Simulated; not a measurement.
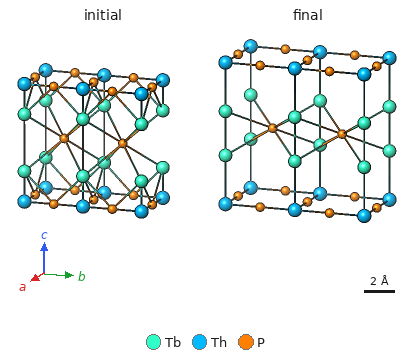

The structure of crystalline Tb₂ThP₃ (a generated structure, set up in P4/mmm) (coarse preliminary run) before (left) and after (right) a relaxation, at one scale.

A ball-and-stick model of the cell of the calculation, repeated 1 × 2 × 1 with one cell outlined, seen slightly off an axis.

These are results of DFT PBE, scalar-relativistic, plane waves, PAW; 4f electrons in the core of a trivalent norm-conserving potential, not measurements.

Input
```yaml
crystal:
  lattice:
    - [4.27665286, 0.0, 0.0]
    - [0.0, 4.27665286, 0.0]
    - [0.0, 0.0, 8.30499347]
  atoms:
    - { symbol: Tb, position: [0.0, 0.0, 0.74258402] }
    - { symbol: Tb, position: [0.0, 0.0, 0.25741598] }
    - { symbol: Th, position: [0.0, 0.0, 0.0] }
    - { symbol: P, position: [0.0, 0.5, 0.0] }
    - { symbol: P, position: [0.5, 0.0, 0.0] }
    - { symbol: P, position: [0.5, 0.5, 0.5] }
basis:
  ecutwfc: 690
kpoints:
  mp_grid: { grid: [4, 4, 2] }
hamiltonian:
  xc: pbe
  pseudopotentials:
    kind: paw
    paw: { Tb: "pseudopotentials/pbe/nc/lanthanide_3plus/Tb.nc.paw" }
scf:
  occupations: { method: gaussian, width: 0.1 }
  lower_state_search: "off"
output:
  forces: true
  stress: true
  eigenvalues: true
relax:
  adjacent_minimum: "off"
  f_tol: 0.04
  max_steps: 70
  cell: { stress_tol: 0.4 }
```

Launched with:
```bash
dft run input.yaml --threads 1 --pin off --max-ram 2560MiB --backend cpu --events-out ev --progress --plain --runs-dir out
```

Question: Describe what moved and what it gained.

Answer: The largest moves relative to the cell, 0.87 Å, are those of Tb1 and Tb2. Tb2 goes along +c. P and Th stay in place. The volume changes by +69.1 %, with a = b 4.277 → 5.068 Å (+18.5 %), c 8.305 → 10.000 Å (+20.4 %). Near-neighbour distances that change, for instance: Tb1–Th3 2.138 → 3.442 Å, Tb1–P4 3.024 → 4.274 Å, Tb1–Tb2 4.029 → 3.116 Å, Th3–P4 2.138 → 2.534 Å. New near contacts form, among them: Tb1–Tb2 (4.03 → 3.12 Å). Near contacts open, among them: Tb1–P4 (3.02 → 4.27 Å), Tb1–P5 (3.02 → 4.27 Å), Tb2–P4 (3.02 → 4.27 Å), Tb2–P5 (3.02 → 4.27 Å). The space group stays P4/mmm (No. 123). Over 10 accepted moves (13 points after the start) the energy falls by 2765 meV per atom. The largest force component goes from 19 to 0.0017 eV/Å. Pressure: 52.12 GPa at the start and 0.02 GPa at the end. The line search rejected the trial step at point 8 of the run, counted from 0. At 2 points the geometry stayed and the basis and grid were re-selected for the new cell (energy shift of 26.3 meV per atom at most each time). The run took 3 min on 1 thread of Arm Neoverse V1, on a shared host, peak memory 0.66 GiB.

Limits of the set-up: the k-point mesh may be coarse for a cell with partly filled bands.
